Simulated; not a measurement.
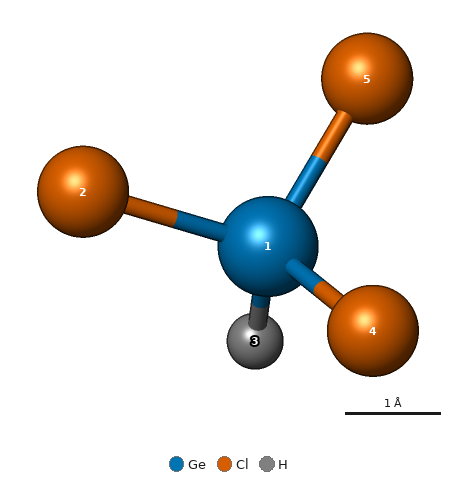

The structure as given in the input (ball-and-stick view, seen at a tilt; atoms are numbered from 1 in the order of the input). Sticks mark near contacts.

# Run report: GeHCl3, molecular dynamics (part 1 of 2)

- system: GeHCl3
- method: RKS B3LYP/def2-SVP

It belongs to a series of runs on one base structure; here: dynamics from the start. Figures and captions count atoms from 1; the log counts them from 0 in places.

### The input
```yaml
crystal:
  periodic: [false, false, false]
  atoms:
    - { symbol: Ge, position_ang: [0.006917, 0.0, -0.00191] }
    - { symbol: Cl, position_ang: [-0.021548, 0.0, 2.15292] }
    - { symbol: H, position_ang: [1.449632, 0.0, -0.511892] }
    - { symbol: Cl, position_ang: [-1.032301, 1.751239, -0.706959] }
    - { symbol: Cl, position_ang: [-1.032301, -1.751239, -0.706959] }
basis:
  gaussian: { orbitals: def2-SVP }
hamiltonian:
  xc: b3lyp
md:
  timestep: 1.0
  n_steps: 150
  ensemble: nvt_nose_hoover
  temperature: 300.0
  initial_velocities: maxwell_boltzmann
  seed: 864702
  nose_hoover: { tau: 20.0, chain_length: 5 }
  temperature_schedule:
    - { n_steps: 37, end_temperature: 300.0 }
    - { n_steps: 113, end_temperature: 600.0 }
```

Hardware: 1 thread of Intel Xeon (Granite Rapids), 32 GiB of memory available, shared host.

Command:
```bash
dft run input.yaml --threads 1 --pin off --max-ram 2048MiB --backend cpu --events-out ev --progress --plain --runs-dir out
```

### What the program printed
```
Engine: dft, x86_64-unknown-linux-gnu
Functional definition: B3LYP
  parameter a0 = 0.2
  parameter ax = 0.72
  parameter ac = 0.81
  exchange = (1 - a0 - ax)*slater_x + ax*b88_x + a0*exact_x
  correlation = (1 - ac)*vwn_rpa_c + ac*lyp_c
899 factors; integrals over basis functions are off by at most 3.1e-4 eV
mean field evaluation 1: about -94088.1628 eV, gradient 2.4e1 eV
mean field evaluation 2: about -94087.1043 eV, gradient 3.4e1 eV
mean field evaluation 4: about -94089.2575 eV, gradient 4.3e-1 eV
mean field evaluation 8: about -94089.2662 eV, gradient 1.6e-2 eV
mean field -94089.26619887 eV, -3457.7167568131 hartree, gradient 3.5e-5 eV, S^2 0.000000; 0 other end points of the search recorded, 0 dependent functions left out
the calculation of the forces begins
reference -94089.26642082 eV, -3457.7167649697 hartree; 42, 42 occupied and 49, 49 virtual orbitals, 899 factors
md step     0: t =     0.00 fs  T =   300.0 K (target 300.0 K)  F+E_penalty+E_count = -94089.26619887 eV  E_kin = 0.116334 eV  conserved = -94089.14986487 eV  (26 SCF iters)
these checks for a lower state are left out or cut short: starts, cluster_reference, orbital_swaps, neighbouring_geometries, increment
899 factors; integrals over basis functions are off by at most 3.0e-4 eV
mean field evaluation 16: about -94089.2518 eV, gradient 9.8e-1 eV
mean field -94089.26158038 eV, -3457.7165870867 hartree, gradient 7.8e-5 eV, S^2 0.000000; 0 other end points of the search recorded, 0 dependent functions left out
the calculation of the forces begins
reference -94089.26180286 eV, -3457.7165952630 hartree; 42, 42 occupied and 49, 49 virtual orbitals, 899 factors
md step     1: t =     1.00 fs  T =   288.6 K (target 300.0 K)  F+E_penalty+E_count = -94089.26158038 eV  E_kin = 0.111902 eV  conserved = -94089.14968151 eV  (25 SCF iters)
[... from here on the SCF iterations and repeated set-up lines of each step are left out, up to the last step ...]
md step     2: t =     2.00 fs  T =   259.8 K (target 300.0 K)  F+E_penalty+E_count = -94089.25003815 eV  E_kin = 0.100738 eV  conserved = -94089.14932847 eV  (26 SCF iters)
md step     3: t =     3.00 fs  T =   227.1 K (target 300.0 K)  F+E_penalty+E_count = -94089.23694985 eV  E_kin = 0.088058 eV  conserved = -94089.14900695 eV  (26 SCF iters)
md step     4: t =     4.00 fs  T =   203.1 K (target 300.0 K)  F+E_penalty+E_count = -94089.22731856 eV  E_kin = 0.078758 eV  conserved = -94089.14885308 eV  (27 SCF iters)
md step     5: t =     5.00 fs  T =   194.0 K (target 300.0 K)  F+E_penalty+E_count = -94089.22356030 eV  E_kin = 0.075222 eV  conserved = -94089.14891886 eV  (23 SCF iters)
md step     6: t =     6.00 fs  T =   197.2 K (target 300.0 K)  F+E_penalty+E_count = -94089.22463466 eV  E_kin = 0.076460 eV  conserved = -94089.14917674 eV  (26 SCF iters)
md step     7: t =     7.00 fs  T =   202.6 K (target 300.0 K)  F+E_penalty+E_count = -94089.22650794 eV  E_kin = 0.078567 eV  conserved = -94089.14951475 eV  (26 SCF iters)
md step     8: t =     8.00 fs  T =   197.4 K (target 300.0 K)  F+E_penalty+E_count = -94089.22398883 eV  E_kin = 0.076531 eV  conserved = -94089.14974099 eV  (26 SCF iters)
md step     9: t =     9.00 fs  T =   173.2 K (target 300.0 K)  F+E_penalty+E_count = -94089.21375520 eV  E_kin = 0.067182 eV  conserved = -94089.14965377 eV  (26 SCF iters)
md step    10: t =    10.00 fs  T =   134.1 K (target 300.0 K)  F+E_penalty+E_count = -94089.19734197 eV  E_kin = 0.052008 eV  conserved = -94089.14921669 eV  (26 SCF iters)
md step    11: t =    11.00 fs  T =    96.5 K (target 300.0 K)  F+E_penalty+E_count = -94089.18148609 eV  E_kin = 0.037407 eV  conserved = -94089.14870247 eV  (26 SCF iters)
md step    12: t =    12.00 fs  T =    79.2 K (target 300.0 K)  F+E_penalty+E_count = -94089.17394689 eV  E_kin = 0.030730 eV  conserved = -94089.14853779 eV  (22 SCF iters)
md step    13: t =    13.00 fs  T =    89.0 K (target 300.0 K)  F+E_penalty+E_count = -94089.17726366 eV  E_kin = 0.034528 eV  conserved = -94089.14887102 eV  (22 SCF iters)
md step    14: t =    14.00 fs  T =   114.5 K (target 300.0 K)  F+E_penalty+E_count = -94089.18651001 eV  E_kin = 0.044411 eV  conserved = -94089.14939526 eV  (26 SCF iters)
md step    15: t =    15.00 fs  T =   136.1 K (target 300.0 K)  F+E_penalty+E_count = -94089.19354878 eV  E_kin = 0.052789 eV  conserved = -94089.14968584 eV  (27 SCF iters)
md step    16: t =    16.00 fs  T =   140.9 K (target 300.0 K)  F+E_penalty+E_count = -94089.19328485 eV  E_kin = 0.054641 eV  conserved = -94089.14958634 eV  (27 SCF iters)
md step    17: t =    17.00 fs  T =   129.7 K (target 300.0 K)  F+E_penalty+E_count = -94089.18639921 eV  E_kin = 0.050297 eV  conserved = -94089.14922872 eV  (27 SCF iters)
md step    18: t =    18.00 fs  T =   114.1 K (target 300.0 K)  F+E_penalty+E_count = -94089.17778123 eV  E_kin = 0.044244 eV  conserved = -94089.14884250 eV  (27 SCF iters)
md step    19: t =    19.00 fs  T =   108.5 K (target 300.0 K)  F+E_penalty+E_count = -94089.17317891 eV  E_kin = 0.042074 eV  conserved = -94089.14860755 eV  (23 SCF iters)
md step    20: t =    20.00 fs  T =   123.0 K (target 300.0 K)  F+E_penalty+E_count = -94089.17630936 eV  E_kin = 0.047710 eV  conserved = -94089.14861409 eV  (26 SCF iters)
md step    21: t =    21.00 fs  T =   159.1 K (target 300.0 K)  F+E_penalty+E_count = -94089.18721792 eV  E_kin = 0.061685 eV  conserved = -94089.14886814 eV  (26 SCF iters)
md step    22: t =    22.00 fs  T =   207.9 K (target 300.0 K)  F+E_penalty+E_count = -94089.20195216 eV  E_kin = 0.080605 eV  conserved = -94089.14928508 eV  (26 SCF iters)
md step    23: t =    23.00 fs  T =   252.8 K (target 300.0 K)  F+E_penalty+E_count = -94089.21373094 eV  E_kin = 0.098043 eV  conserved = -94089.14967094 eV  (25 SCF iters)
md step    24: t =    24.00 fs  T =   276.8 K (target 300.0 K)  F+E_penalty+E_count = -94089.21595325 eV  E_kin = 0.107335 eV  conserved = -94089.14974665 eV  (25 SCF iters)
md step    25: t =    25.00 fs  T =   273.2 K (target 300.0 K)  F+E_penalty+E_count = -94089.20659037 eV  E_kin = 0.105927 eV  conserved = -94089.14932206 eV  (25 SCF iters)
md step    26: t =    26.00 fs  T =   254.1 K (target 300.0 K)  F+E_penalty+E_count = -94089.19119791 eV  E_kin = 0.098535 eV  conserved = -94089.14858765 eV  (25 SCF iters)
md step    27: t =    27.00 fs  T =   244.7 K (target 300.0 K)  F+E_penalty+E_count = -94089.18021991 eV  E_kin = 0.094882 eV  conserved = -94089.14813862 eV  (25 SCF iters)
md step    28: t =    28.00 fs  T =   262.1 K (target 300.0 K)  F+E_penalty+E_count = -94089.18032646 eV  E_kin = 0.101647 eV  conserved = -94089.14840408 eV  (25 SCF iters)
md step    29: t =    29.00 fs  T =   299.0 K (target 300.0 K)  F+E_penalty+E_count = -94089.18781466 eV  E_kin = 0.115928 eV  conserved = -94089.14909717 eV  (25 SCF iters)
md step    30: t =    30.00 fs  T =   329.3 K (target 300.0 K)  F+E_penalty+E_count = -94089.19199289 eV  E_kin = 0.127694 eV  conserved = -94089.14954649 eV  (25 SCF iters)
md step    31: t =    31.00 fs  T =   331.5 K (target 300.0 K)  F+E_penalty+E_count = -94089.18477196 eV  E_kin = 0.128559 eV  conserved = -94089.14941619 eV  (26 SCF iters)
md step    32: t =    32.00 fs  T =   304.0 K (target 300.0 K)  F+E_penalty+E_count = -94089.16643717 eV  E_kin = 0.117877 eV  conserved = -94089.14886935 eV  (26 SCF iters)
md step    33: t =    33.00 fs  T =   263.2 K (target 300.0 K)  F+E_penalty+E_count = -94089.14417002 eV  E_kin = 0.102079 eV  conserved = -94089.14825433 eV  (27 SCF iters)
md step    34: t =    34.00 fs  T =   232.4 K (target 300.0 K)  F+E_penalty+E_count = -94089.12706504 eV  E_kin = 0.090103 eV  conserved = -94089.14783866 eV  (26 SCF iters)
md step    35: t =    35.00 fs  T =   229.2 K (target 300.0 K)  F+E_penalty+E_count = -94089.12170724 eV  E_kin = 0.088865 eV  conserved = -94089.14775592 eV  (23 SCF iters)
md step    36: t =    36.00 fs  T =   259.0 K (target 300.0 K)  F+E_penalty+E_count = -94089.12965326 eV  E_kin = 0.100429 eV  conserved = -94089.14802961 eV  (23 SCF iters)
md step    37: t =    37.00 fs  T =   312.0 K (target 300.0 K)  F+E_penalty+E_count = -94089.14670975 eV  E_kin = 0.120991 eV  conserved = -94089.14859475 eV  (26 SCF iters)
md step    38: t =    38.00 fs  T =   365.8 K (target 301.3 K)  F+E_penalty+E_count = -94089.16400516 eV  E_kin = 0.141848 eV  conserved = -94089.14923525 eV  (27 SCF iters)
md step    39: t =    39.00 fs  T =   394.8 K (target 304.0 K)  F+E_penalty+E_count = -94089.17161976 eV  E_kin = 0.153110 eV  conserved = -94089.14955653 eV  (26 SCF iters)
md step    40: t =    40.00 fs  T =   387.2 K (target 306.6 K)  F+E_penalty+E_count = -94089.16490206 eV  E_kin = 0.150139 eV  conserved = -94089.14916157 eV  (26 SCF iters)
md step    41: t =    41.00 fs  T =   358.7 K (target 309.3 K)  F+E_penalty+E_count = -94089.15022247 eV  E_kin = 0.139081 eV  conserved = -94089.14814939 eV  (26 SCF iters)
md step    42: t =    42.00 fs  T =   346.8 K (target 311.9 K)  F+E_penalty+E_count = -94089.14281711 eV  E_kin = 0.134471 eV  conserved = -94089.14739712 eV  (26 SCF iters)
md step    43: t =    43.00 fs  T =   378.5 K (target 314.6 K)  F+E_penalty+E_count = -94089.15371356 eV  E_kin = 0.146765 eV  conserved = -94089.14775126 eV  (25 SCF iters)
md step    44: t =    44.00 fs  T =   441.4 K (target 317.3 K)  F+E_penalty+E_count = -94089.17768667 eV  E_kin = 0.171164 eV  conserved = -94089.14890936 eV  (25 SCF iters)
md step    45: t =    45.00 fs  T =   493.3 K (target 319.9 K)  F+E_penalty+E_count = -94089.19741321 eV  E_kin = 0.191282 eV  conserved = -94089.14979854 eV  (25 SCF iters)
md step    46: t =    46.00 fs  T =   498.9 K (target 322.6 K)  F+E_penalty+E_count = -94089.19888102 eV  E_kin = 0.193471 eV  conserved = -94089.14983194 eV  (25 SCF iters)
md step    47: t =    47.00 fs  T =   454.1 K (target 325.2 K)  F+E_penalty+E_count = -94089.18069843 eV  E_kin = 0.176105 eV  conserved = -94089.14921997 eV  (25 SCF iters)
md step    48: t =    48.00 fs  T =   381.1 K (target 327.9 K)  F+E_penalty+E_count = -94089.15174068 eV  E_kin = 0.147790 eV  conserved = -94089.14844816 eV  (25 SCF iters)
md step    49: t =    49.00 fs  T =   310.3 K (target 330.5 K)  F+E_penalty+E_count = -94089.12389930 eV  E_kin = 0.120318 eV  conserved = -94089.14787480 eV  (26 SCF iters)
md step    50: t =    50.00 fs  T =   265.0 K (target 333.2 K)  F+E_penalty+E_count = -94089.10625793 eV  E_kin = 0.102760 eV  conserved = -94089.14766100 eV  (25 SCF iters)
md step    51: t =    51.00 fs  T =   254.1 K (target 335.8 K)  F+E_penalty+E_count = -94089.10221851 eV  E_kin = 0.098517 eV  conserved = -94089.14785134 eV  (25 SCF iters)
md step    52: t =    52.00 fs  T =   269.7 K (target 338.5 K)  F+E_penalty+E_count = -94089.10872405 eV  E_kin = 0.104577 eV  conserved = -94089.14840230 eV  (26 SCF iters)
md step    53: t =    53.00 fs  T =   289.9 K (target 341.2 K)  F+E_penalty+E_count = -94089.11707851 eV  E_kin = 0.112400 eV  conserved = -94089.14914876 eV  (25 SCF iters)
md step    54: t =    54.00 fs  T =   286.1 K (target 343.8 K)  F+E_penalty+E_count = -94089.11589965 eV  E_kin = 0.110952 eV  conserved = -94089.14971879 eV  (25 SCF iters)
md step    55: t =    55.00 fs  T =   238.9 K (target 346.5 K)  F+E_penalty+E_count = -94089.09711181 eV  E_kin = 0.092633 eV  conserved = -94089.14960456 eV  (25 SCF iters)
md step    56: t =    56.00 fs  T =   155.7 K (target 349.1 K)  F+E_penalty+E_count = -94089.06345046 eV  E_kin = 0.060362 eV  conserved = -94089.14858921 eV  (25 SCF iters)
md step    57: t =    57.00 fs  T =    75.7 K (target 351.8 K)  F+E_penalty+E_count = -94089.03084361 eV  E_kin = 0.029350 eV  conserved = -94089.14732259 eV  (26 SCF iters)
md step    58: t =    58.00 fs  T =    44.8 K (target 354.4 K)  F+E_penalty+E_count = -94089.01826267 eV  E_kin = 0.017360 eV  conserved = -94089.14698782 eV  (22 SCF iters)
md step    59: t =    59.00 fs  T =    75.6 K (target 357.1 K)  F+E_penalty+E_count = -94089.03078385 eV  E_kin = 0.029324 eV  conserved = -94089.14790508 eV  (26 SCF iters)
md step    60: t =    60.00 fs  T =   136.8 K (target 359.7 K)  F+E_penalty+E_count = -94089.05492055 eV  E_kin = 0.053054 eV  conserved = -94089.14909179 eV  (26 SCF iters)
md step    61: t =    61.00 fs  T =   183.6 K (target 362.4 K)  F+E_penalty+E_count = -94089.07216651 eV  E_kin = 0.071191 eV  conserved = -94089.14954291 eV  (25 SCF iters)
md step    62: t =    62.00 fs  T =   193.7 K (target 365.0 K)  F+E_penalty+E_count = -94089.07397752 eV  E_kin = 0.075130 eV  conserved = -94089.14915164 eV  (26 SCF iters)
md step    63: t =    63.00 fs  T =   176.3 K (target 367.7 K)  F+E_penalty+E_count = -94089.06459985 eV  E_kin = 0.068369 eV  conserved = -94089.14838447 eV  (25 SCF iters)
md step    64: t =    64.00 fs  T =   157.7 K (target 370.4 K)  F+E_penalty+E_count = -94089.05488321 eV  E_kin = 0.061151 eV  conserved = -94089.14770158 eV  (26 SCF iters)
md step    65: t =    65.00 fs  T =   164.4 K (target 373.0 K)  F+E_penalty+E_count = -94089.05523993 eV  E_kin = 0.063770 eV  conserved = -94089.14734836 eV  (26 SCF iters)
md step    66: t =    66.00 fs  T =   212.1 K (target 375.7 K)  F+E_penalty+E_count = -94089.07136233 eV  E_kin = 0.082234 eV  conserved = -94089.14741363 eV  (26 SCF iters)
md step    67: t =    67.00 fs  T =   299.8 K (target 378.3 K)  F+E_penalty+E_count = -94089.10241186 eV  E_kin = 0.116249 eV  conserved = -94089.14789152 eV  (25 SCF iters)
md step    68: t =    68.00 fs  T =   409.4 K (target 381.0 K)  F+E_penalty+E_count = -94089.14086099 eV  E_kin = 0.158763 eV  conserved = -94089.14867689 eV  (25 SCF iters)
md step    69: t =    69.00 fs  T =   509.2 K (target 383.6 K)  F+E_penalty+E_count = -94089.17421168 eV  E_kin = 0.197469 eV  conserved = -94089.14946983 eV  (25 SCF iters)
md step    70: t =    70.00 fs  T =   566.5 K (target 386.3 K)  F+E_penalty+E_count = -94089.18990162 eV  E_kin = 0.219688 eV  conserved = -94089.14974332 eV  (25 SCF iters)
md step    71: t =    71.00 fs  T =   569.0 K (target 388.9 K)  F+E_penalty+E_count = -94089.18352951 eV  E_kin = 0.220633 eV  conserved = -94089.14904545 eV  (25 SCF iters)
md step    72: t =    72.00 fs  T =   540.7 K (target 391.6 K)  F+E_penalty+E_count = -94089.16529681 eV  E_kin = 0.209663 eV  conserved = -94089.14770410 eV  (25 SCF iters)
md step    73: t =    73.00 fs  T =   528.6 K (target 394.2 K)  F+E_penalty+E_count = -94089.15462155 eV  E_kin = 0.204962 eV  conserved = -94089.14697846 eV  (25 SCF iters)
md step    74: t =    74.00 fs  T =   558.4 K (target 396.9 K)  F+E_penalty+E_count = -94089.16198641 eV  E_kin = 0.216541 eV  conserved = -94089.14767629 eV  (25 SCF iters)
md step    75: t =    75.00 fs  T =   607.0 K (target 399.6 K)  F+E_penalty+E_count = -94089.17740848 eV  E_kin = 0.235401 eV  conserved = -94089.14899893 eV  (25 SCF iters)
md step    76: t =    76.00 fs  T =   626.1 K (target 402.2 K)  F+E_penalty+E_count = -94089.18105478 eV  E_kin = 0.242802 eV  conserved = -94089.14964857 eV  (25 SCF iters)
md step    77: t =    77.00 fs  T =   587.3 K (target 404.9 K)  F+E_penalty+E_count = -94089.16192266 eV  E_kin = 0.227733 eV  conserved = -94089.14927639 eV  (25 SCF iters)
md step    78: t =    78.00 fs  T =   499.7 K (target 407.5 K)  F+E_penalty+E_count = -94089.12421066 eV  E_kin = 0.193779 eV  conserved = -94089.14836261 eV  (25 SCF iters)
md step    79: t =    79.00 fs  T =   396.5 K (target 410.2 K)  F+E_penalty+E_count = -94089.08113521 eV  E_kin = 0.153741 eV  conserved = -94089.14747307 eV  (26 SCF iters)
md step    80: t =    80.00 fs  T =   312.6 K (target 412.8 K)  F+E_penalty+E_count = -94089.04635216 eV  E_kin = 0.121225 eV  conserved = -94089.14692126 eV  (26 SCF iters)
md step    81: t =    81.00 fs  T =   271.1 K (target 415.5 K)  F+E_penalty+E_count = -94089.02859663 eV  E_kin = 0.105114 eV  conserved = -94089.14682386 eV  (26 SCF iters)
md step    82: t =    82.00 fs  T =   276.6 K (target 418.1 K)  F+E_penalty+E_count = -94089.02948903 eV  E_kin = 0.107273 eV  conserved = -94089.14719794 eV  (27 SCF iters)
md step    83: t =    83.00 fs  T =   315.0 K (target 420.8 K)  F+E_penalty+E_count = -94089.04315373 eV  E_kin = 0.122135 eV  conserved = -94089.14797808 eV  (27 SCF iters)
md step    84: t =    84.00 fs  T =   355.6 K (target 423.5 K)  F+E_penalty+E_count = -94089.05744472 eV  E_kin = 0.137912 eV  conserved = -94089.14891830 eV  (25 SCF iters)
md step    85: t =    85.00 fs  T =   363.4 K (target 426.1 K)  F+E_penalty+E_count = -94089.05823915 eV  E_kin = 0.140915 eV  conserved = -94089.14945877 eV  (25 SCF iters)
md step    86: t =    86.00 fs  T =   320.5 K (target 428.8 K)  F+E_penalty+E_count = -94089.03829726 eV  E_kin = 0.124290 eV  conserved = -94089.14890005 eV  (25 SCF iters)
md step    87: t =    87.00 fs  T =   251.1 K (target 431.4 K)  F+E_penalty+E_count = -94089.00722540 eV  E_kin = 0.097361 eV  conserved = -94089.14724003 eV  (25 SCF iters)
md step    88: t =    88.00 fs  T =   216.4 K (target 434.1 K)  F+E_penalty+E_count = -94088.99019051 eV  E_kin = 0.083905 eV  conserved = -94089.14591336 eV  (27 SCF iters)
md step    89: t =    89.00 fs  T =   264.1 K (target 436.7 K)  F+E_penalty+E_count = -94089.00668197 eV  E_kin = 0.102413 eV  conserved = -94089.14649018 eV  (26 SCF iters)
md step    90: t =    90.00 fs  T =   376.6 K (target 439.4 K)  F+E_penalty+E_count = -94089.04848652 eV  E_kin = 0.146052 eV  conserved = -94089.14842275 eV  (26 SCF iters)
md step    91: t =    91.00 fs  T =   485.2 K (target 442.0 K)  F+E_penalty+E_count = -94089.08663729 eV  E_kin = 0.188140 eV  conserved = -94089.14978027 eV  (26 SCF iters)
md step    92: t =    92.00 fs  T =   532.3 K (target 444.7 K)  F+E_penalty+E_count = -94089.09848277 eV  E_kin = 0.206402 eV  conserved = -94089.14968232 eV  (26 SCF iters)
md step    93: t =    93.00 fs  T =   509.8 K (target 447.3 K)  F+E_penalty+E_count = -94089.08226041 eV  E_kin = 0.197677 eV  conserved = -94089.14863859 eV  (26 SCF iters)
md step    94: t =    94.00 fs  T =   449.2 K (target 450.0 K)  F+E_penalty+E_count = -94089.05161805 eV  E_kin = 0.174190 eV  conserved = -94089.14745625 eV  (25 SCF iters)
md step    95: t =    95.00 fs  T =   393.9 K (target 452.7 K)  F+E_penalty+E_count = -94089.02393193 eV  E_kin = 0.152740 eV  conserved = -94089.14661326 eV  (26 SCF iters)
md step    96: t =    96.00 fs  T =   378.2 K (target 455.3 K)  F+E_penalty+E_count = -94089.01233799 eV  E_kin = 0.146653 eV  conserved = -94089.14627775 eV  (26 SCF iters)
md step    97: t =    97.00 fs  T =   417.9 K (target 458.0 K)  F+E_penalty+E_count = -94089.02233785 eV  E_kin = 0.162061 eV  conserved = -94089.14648393 eV  (26 SCF iters)
md step    98: t =    98.00 fs  T =   506.8 K (target 460.6 K)  F+E_penalty+E_count = -94089.05073800 eV  E_kin = 0.196517 eV  conserved = -94089.14722007 eV  (26 SCF iters)
md step    99: t =    99.00 fs  T =   615.5 K (target 463.3 K)  F+E_penalty+E_count = -94089.08564861 eV  E_kin = 0.238664 eV  conserved = -94089.14837150 eV  (25 SCF iters)
md step   100: t =   100.00 fs  T =   696.5 K (target 465.9 K)  F+E_penalty+E_count = -94089.10851248 eV  E_kin = 0.270092 eV  conserved = -94089.14952473 eV  (26 SCF iters)
md step   101: t =   101.00 fs  T =   702.8 K (target 468.6 K)  F+E_penalty+E_count = -94089.10114357 eV  E_kin = 0.272517 eV  conserved = -94089.14980538 eV  (26 SCF iters)
md step   102: t =   102.00 fs  T =   622.8 K (target 471.2 K)  F+E_penalty+E_count = -94089.05943089 eV  E_kin = 0.241525 eV  conserved = -94089.14835214 eV  (26 SCF iters)
md step   103: t =   103.00 fs  T =   510.3 K (target 473.9 K)  F+E_penalty+E_count = -94089.00536306 eV  E_kin = 0.197894 eV  conserved = -94089.14577511 eV  (25 SCF iters)
md step   104: t =   104.00 fs  T =   457.4 K (target 476.5 K)  F+E_penalty+E_count = -94088.97676194 eV  E_kin = 0.177382 eV  conserved = -94089.14456454 eV  (25 SCF iters)
md step   105: t =   105.00 fs  T =   510.5 K (target 479.2 K)  F+E_penalty+E_count = -94088.99168318 eV  E_kin = 0.197977 eV  conserved = -94089.14606128 eV  (27 SCF iters)
md step   106: t =   106.00 fs  T =   623.1 K (target 481.9 K)  F+E_penalty+E_count = -94089.02895016 eV  E_kin = 0.241618 eV  conserved = -94089.14834630 eV  (26 SCF iters)
md step   107: t =   107.00 fs  T =   709.5 K (target 484.5 K)  F+E_penalty+E_count = -94089.05301769 eV  E_kin = 0.275122 eV  conserved = -94089.14915589 eV  (26 SCF iters)
md step   108: t =   108.00 fs  T =   724.4 K (target 487.2 K)  F+E_penalty+E_count = -94089.04711242 eV  E_kin = 0.280924 eV  conserved = -94089.14834944 eV  (25 SCF iters)
```

The B3LYP/def2-SVP dynamics run behind this (5 atoms in its input) needed 5.2 min (wall time) on one thread of Intel Xeon 6975P-C (Granite Rapids). The machine was shared with other jobs. The program was a development build.
